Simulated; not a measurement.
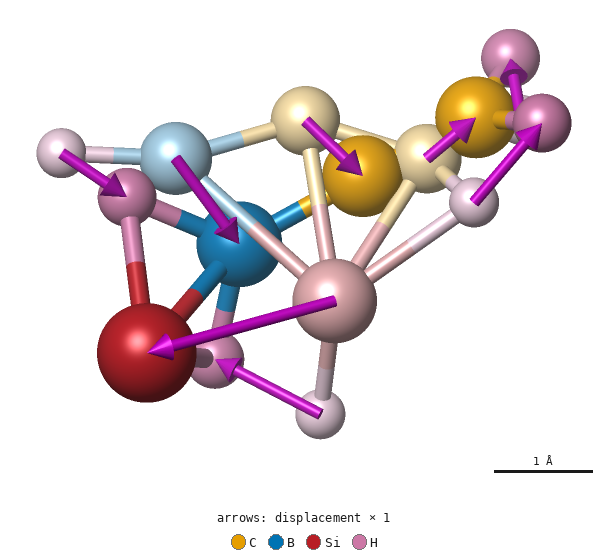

This is a relaxation of C₂H₄BSi (charge +1). The starting structure is drawn faded, the final one solid; purple arrows show the displacements, at their true length. The two geometries are superimposed by the best rigid fit.

The picture is a ball-and-stick view, seen face on.



Theory: RKS PBE-D4/def2-SVP. Settings: force threshold 0.03 eV/Å; at most 250 steps.

> Which element moves most?

Silicon: up to 2.07 Å, against 1.24 Å for hydrogen.

> What did the optimiser do to the structure, and how much energy did it gain?

After 36 accepted moves (40 points after the start) the energy has fallen by 316.9 kJ/mol. The largest force component goes from 4.7 to 0.015 eV/Å. The line search rejected the trial steps at points 16, 20, 22, 37 of the run, counted from 0. The atom that moves furthest after the best rigid fit is the Si atom (2.07 Å). Largest moves by element: Si 2.07 Å, H 1.24 Å, B 1.11 Å, C 0.82 Å. Some distances before and after: H–Si 1.745 → 4.684 Å, C–Si 1.890 → 4.313 Å, B–H 3.035 → 1.288 Å, H–Si 3.192 → 1.840 Å. Bonds break, among them: C–Si (1.89 → 4.31 Å), H–Si (1.75 → 4.68 Å). Bond angles that change, for instance: C–B–Si 62.8° → 136.4°, Si–B–H 137.3° → 66.8°, C–C–B 143.8° → 176.5°.

Run time: the run behind this (8 atoms in its input) needed 34 s of wall time on 2 threads of Intel Xeon Platinum 8488C. Command: `dft run in.yaml --threads 2 --pin off --events-out ev --progress --plain --max-ram 4352MiB`. The host was shared with other jobs. The program was a development build.
